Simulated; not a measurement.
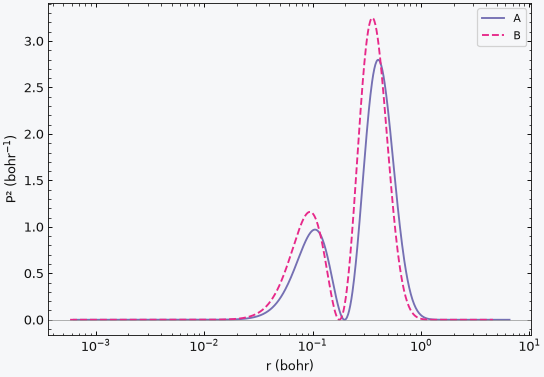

Two nuclei with the same 73 electrons, [Xe] 4f14 5d5, were computed: Fr¹⁴⁺; Hg⁷⁺. Computed with the in-house radial solver: scalar-relativistic Kohn-Sham, LDA (Slater exchange, Perdew-Wang correlation), spin-unpolarised, spherical densities, point nucleus.

The plot shows P² of the 4d orbital in both runs (large components where relativistic).

### Assign A and B.

A is Hg⁷⁺ (⟨r⟩ = 0.449 bohr, eigenvalue −456.7 eV); B is Fr¹⁴⁺ (⟨r⟩ = 0.390 bohr, eigenvalue −806.7 eV). The larger nuclear charge pulls the orbital in.

Run times: of two timed runs behind this, the shorter took 0.14 s of wall time and the longer 0.15 s, on one thread (processor not recorded).
